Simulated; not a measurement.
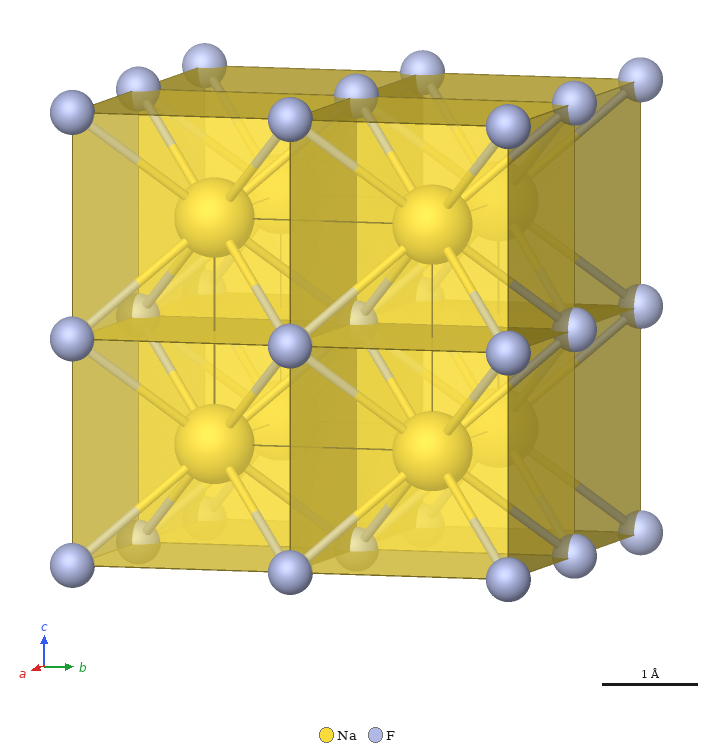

Figure 1. The structure as given in the input (polyhedral view of the cell of the calculation, seen slightly off an axis; polyhedra are completed across the faces of the cell).

**Geometry relaxation, with input and output: NaF**

System: NaF (2 atoms in the cell).
Method: DFT PBE, scalar-relativistic, plane waves, PAW, no spin polarisation.

The structure was built on a prototype by a generator; it need not be a known phase.

## The input
```yaml
crystal:
  lattice:
    - [2.3986913991, 0.0, 0.0]
    - [0.0, 2.3986913991, 0.0]
    - [0.0, 0.0, 2.3986913991]
  atoms:
    - { symbol: Na, position: [0.0, 0.0, 0.0] }
    - { symbol: F, position: [0.5, 0.5, 0.5] }
basis:
  ecutwfc: 420
kpoints:
  mp_grid: { grid: [8, 8, 8] }
hamiltonian:
  xc: pbe
scf:
  occupations: { method: gaussian, width: 0.1 }
output:
  forces: true
  stress: true
  eigenvalues: true
relax:
  adjacent_minimum: "off"
  f_tol: 0.05
  max_steps: 60
  cell: { stress_tol: 0.88, p_target: 88.0 }
```

Run on 1 thread of Arm Neoverse V2, 24 GiB of memory available, shared host.

Launched with:
```bash
dft run input.yaml --threads 1 --pin off --max-ram 2560MiB --backend cpu --events-out ev --progress --plain --runs-dir out
```

## Output
```
Engine: dft, aarch64-unknown-linux-gnu
Pseudopotentials: kind: paw
Pseudopotential: Na, paw, valence charge 9, recommended cutoff 420 eV (normal), Na.paw
Pseudopotential: F, paw, valence charge 7, recommended cutoff 420 eV (normal), F.paw
Functional definition: PBE
  parameter kappa = 0.804
  parameter beta = 0.06672455060314922
  exchange = pbe_x(kappa = kappa, mu = beta*pi^2/3)
  correlation = pbe_c(beta = beta)
Crystal: 2 atoms, lattice volume = 13.801 Å³
Basis set: ecut = 420 eV, 257 PW (Γ), exchange–correlation on 36×36×36 points (8 copies of the dense FFT grid, shifted against one another)
Bands: 12, of which v1, the nominal top of the filled ones, is band 8 counted from 1 (7 counted from 0)
Symmetry: 48 space group operations
Space group: Pm-3m (ITA 221), of the structure as read, at distance tolerance 2.4e-5 Å
k-points: 35 of 512
Non-local potential: Na, projectors of the file, l = 0: 3, l = 1: 2, l = 2: 1
Non-local potential: F, projectors of the file, l = 0: 2, l = 1: 2, l = 2: 1
PAW form: soft (Blöchl's): semilocal exchange-correlation on the pseudo side does not see the compensation charge
PAW one-centre angular grid: Na, 110 points (default); XC on 64 Gauss nodes
PAW one-centre angular grid: F, 110 points (default); XC on 64 Gauss nodes
Initial density: superposition of atomic densities (neutral atoms: chi_scale 0, normalization atom), corrected by the library's trained network
Initial wavefunctions: pseudopotential atomic-orbital guess
Functional: x = pbe(κ = 0.804, μ = 0.2195149727645171), c = pbe(β = 0.06672455060314922)
SCF iter   1: F=—  HF=-2295.499131 eV  |F-HF|=—  |Δ(HF+E_count)|=         —  Δρ=1.15e-2  dr2=1.67e-2  ethr=1.77e-3  ⟨swp⟩=5.0  Hψ=2357  notcnv=0
preconditioner: auto → none  [insulator: Δε(μ)=10.268 eV  Ē_g=32.273 eV  σ=0.100 eV  W_gap=1.00  n_scr=6 (ndim 8)  ℏωp=37.4 eV  f_vac=0.000  D(μ)=0.00/eV (n_scr^D=0)  ε∞_Penn≈2.3]
SCF iter   2: F=—  HF=-2295.492841 eV  |F-HF|=—  |Δ(HF+E_count)|=   6.29e-3  Δρ=5.14e-3  dr2=1.24e-3  ethr=1.04e-4  ⟨swp⟩=2.3  Hψ=931  notcnv=0
SCF iter   3: F=—  HF=-2295.492652 eV  |F-HF|=—  |Δ(HF+E_count)|=   1.89e-4  Δρ=1.64e-3  dr2=2.27e-4  ethr=7.75e-6  ⟨swp⟩=2.3  Hψ=547  notcnv=0
SCF iter   4: F=—  HF=-2295.492683 eV  |F-HF|=—  |Δ(HF+E_count)|=   3.09e-5  Δρ=3.14e-4  dr2=5.45e-6  ethr=1.42e-6  ⟨swp⟩=2.3  Hψ=716  notcnv=0
SCF iter   5: F=—  HF=-2295.492526 eV  |F-HF|=—  |Δ(HF+E_count)|=   1.57e-4  Δρ=8.00e-5  dr2=3.53e-7  ethr=3.41e-8  ⟨swp⟩=2.5  Hψ=655  notcnv=0
SCF iter   6: F=-2295.492527 eV  HF=-2295.492527 eV  |F-HF|=4.07e-8  |Δ(HF+E_count)|=   2.44e-7  Δρ=2.63e-5  dr2=5.01e-8  ethr=6.25e-10  ⟨swp⟩=5.2  Hψ=1855  notcnv=0
SCF 1 converged in 6 iterations: F = -2295.492527 eV  dr2 = 5.01e-8
  greatest PAW one-centre occupation: 1.001 electrons in one spin orbital (limit 2), on the Na atom at site 0 (counted from 0), in its partial waves of l = 1
relax step   1: F+E_penalty+E_count = -2295.49252667 eV  Δ(F+E_penalty+E_count) = +0.000e0 eV  max|allowed force component| = 4.388e-30 eV/Å  Δτ_max = 0.0000 Å  P = +87.790 GPa  Ω = 13.801 Å³  (6 SCF iters, dr2 threshold 1.00e-7 eV, accepted)
Initial density: handed on by an earlier stage of this run
Initial wavefunctions: pseudopotential atomic-orbital guess (no wavefunctions were taken with the density)
iter 1 solved again at ethr=5.79e-7 eV; its pass at ethr=3.10e-3 eV (dr2=9.26e-5 eV) is discarded
SCF iter   1: F=—  HF=-2295.492683 eV  |F-HF|=—  |Δ(HF+E_count)|=         —  Δρ=2.36e-5  dr2=2.85e-8  ethr=5.79e-7  ⟨swp⟩=2.2  Hψ=3297  notcnv=0
eigensolver tolerance schedule: the retry pair's looser diagonalisation over-reported the residual by 3244.79 of it (diagonalisation noise at 1.54 of the residual, at the tolerance the schedule requests for it); recorded, not acted on — ethr = c·dr2/N_el stays at c = 1.0e-1
preconditioner: auto → none  [insulator: Δε(μ)=10.432 eV  Ē_g=32.260 eV  σ=0.100 eV  W_gap=1.00  n_scr=6 (ndim 8)  ℏωp=37.4 eV  f_vac=0.000  D(μ)=0.00/eV (n_scr^D=0)  ε∞_Penn≈2.3]
SCF iter   2: F=—  HF=-2295.492527 eV  |F-HF|=—  |Δ(HF+E_count)|=   1.57e-4  Δρ=5.71e-6  dr2=2.12e-9  ethr=3.87e-11  ⟨swp⟩=3.3  Hψ=1951  notcnv=0
SCF iter   3: F=-2295.492527 eV  HF=-2295.492527 eV  |F-HF|=4.51e-10  |Δ(HF+E_count)|=   2.80e-9  Δρ=2.74e-6  dr2=3.07e-10  ethr=1.32e-11  ⟨swp⟩=2.0  Hψ=1441  notcnv=0
SCF 2 converged in 3 iterations: F = -2295.492527 eV  dr2 = 3.07e-10
relax step   2: F+E_penalty+E_count = -2295.49252670 eV  Δ(F+E_penalty+E_count) = -2.520e-8 eV  max|allowed force component| = 2.367e-30 eV/Å  Δτ_max = 0.0000 Å  P = +87.787 GPa  Ω = 13.801 Å³  stress off target by 2.13e-1 GPa  SCF on the basis re-selected at this cell (its energy is not comparable with the rows above)  (3 SCF iters)
basis re-selected at this cell: Δ(F+E_penalty+E_count) = -2.520e-8 eV, ΔP = -0.004 GPa vs the last step (what re-selecting the basis moved, of the pressure what is left beyond the Pulay correction that the steps carried, after the strain that the cell walked since its last selection, with what the two solves' SCF thresholds leave and, on support functions, any second-order correction that the steps lacked; it is no measure of the basis error at this ecutwfc). This SCF's stress stands 2.13e-1 GPa from its target on what of the cell is left free (relax.cell.stress_tol is 8.80e-1 GPa) and its largest allowed force component is 2.37e-30 eV/Å (relax.f_tol is 5.00e-2 eV/Å): within both
SCF converged after 3 iterations
Free energy (F): -2295.492527 eV
Harris-Foulkes:  -2295.492527 eV  (|F-HF|=4.51e-10)
Internal energy: -2295.492527 eV  (E = F + TS)
E sigma→0 (E₀):  -2295.492527 eV
Fermi energy:    13.862814 eV
--- Per-component energies (eV) ---
  E_band       = -130.177425
  E_kinetic    = 338.638599
  E_local      = -1258.897849  (includes V_loc(G=0)·N_el)
  E_nonlocal   = 191.068394
  E_hartree    = 431.378778
  E_xc         = -122.558235
  E_vxc        = -157.558813  (∫ρ·V_xc dr)
  E_paw        = -464.712271  (= ΣΔE_a)
  E_vpaw       = -106.187340  (= ΣTr[D̂ρ^β])
  E_aug_tail   = 0.002194  (compensation charges beyond the density's cutoff)
  E_ewald      = -1410.412136
  E_smearing   = -0.000000  (= −TS)
  E_closure    = -0.000000  (closes the sum)
  Σ components = -2295.492527   (vs F -2295.492527, Δ=0.00e0)
--- Forces (eV/Å), atoms counted from 1 ---
  atom   1  Na    -0.00000000    -0.00000000    -0.00000000
  atom   2  F      0.00000000     0.00000000    -0.00000000
  max |Σ_I F_I| component: 3.68e-30 eV/Å
--- Stress (GPa, compression-positive) ---
       87.786537       0.000000      -0.000000
       -0.000000      87.786537       0.000000
        0.000000       0.000000      87.786537
  P = ⅓ Tr σ = 87.7865 GPa (877.865 kbar)
--- Band table (eV; the first three rows and the last of 35) ---
  k-point 0: bands = ["-39.4913", "-13.0303", "-10.9314", "-10.9314", "-10.9314", "8.1090", "8.1090", "8.1090", "19.0779", "26.2399", "26.2399", "41.2222"]
  k-point 1: bands = ["-39.4685", "-13.2116", "-10.9128", "-10.9128", "-10.7425", "7.3898", "8.1235", "8.1235", "19.7235", "26.6244", "26.6427", "40.9173"]
  k-point 2: bands = ["-39.4132", "-13.5974", "-10.8676", "-10.8676", "-10.3161", "5.8731", "8.1578", "8.1578", "21.2292", "27.1161", "27.8493", "40.0591"]
  k-point 34: bands = ["-39.0823", "-11.5014", "-11.5014", "-11.5014", "-10.9411", "5.3866", "5.3866", "5.3866", "26.9792", "26.9792", "26.9792", "33.9601"]
--- Relaxed structure (1 steps of the walk, 1 accepted, 1 SCFs on fresh bases) ---
  F+E_penalty+E_count = -2295.49252670 eV   max|allowed force component| = 2.367e-30 eV/Å   (the final SCF, on the basis selected at the relaxed cell)
  cell:  # Å, volume = 13.8014 Å³
    - [2.3986913991, 0.0, 0.0]
    - [0.0, 2.3986913991, 0.0]
    - [0.0, 0.0, 2.3986913991]
  atoms:
    - { symbol: Na, position: [0.0, 0.0, 0.0] }
    - { symbol: F, position: [0.5, 0.5, 0.5] }
```

## Trajectory as extended XYZ (Å, eV, eV/Å), 2 frames, from step=1 to step=2
```
2
Lattice="2.3987 0.0000 0.0000 0.0000 2.3987 0.0000 0.0000 0.0000 2.3987" Properties=species:S:1:pos:R:3:forces:R:3 step=1 energy=-2295.49253 pressure_GPa=87.79
Na    0.0000    0.0000    0.0000    0.0000   0.0000   0.0000
F     1.1993    1.1993    1.1993    0.0000   0.0000   0.0000
2
Lattice="2.3987 0.0000 0.0000 0.0000 2.3987 0.0000 0.0000 0.0000 2.3987" Properties=species:S:1:pos:R:3:forces:R:3 step=2 energy=-2295.49253 pressure_GPa=87.79
Na    0.0000    0.0000    0.0000    0.0000   0.0000   0.0000
F     1.1993    1.1993    1.1993    0.0000   0.0000   0.0000
```

## Key numbers

| quantity | value |
| --- | --- |
| outcome | converged |
| space group (tolerance 0.01 Å) | Pm-3m (221) |
| electrons treated | 16 |
| free energy | −2295.4925 eV |
| Fermi energy | 13.863 eV |
| gap on the k-point mesh | 10.43 eV |
| pressure | 87.79 GPa |
| final volume | 13.80 Å³ |
| largest force (length of the vector) at the end | under 0.001 eV/Å |
| final cell | a = 2.399 Å, b = 2.399 Å, c = 2.399 Å, α = 90.00°, β = 90.00°, γ = 90.00° |
| wall time | 1.1 s |
| peak memory | 0.25 GiB |

## Notes

The cell was relaxed to the target pressure of the input; what is minimised is then the enthalpy E + pV.
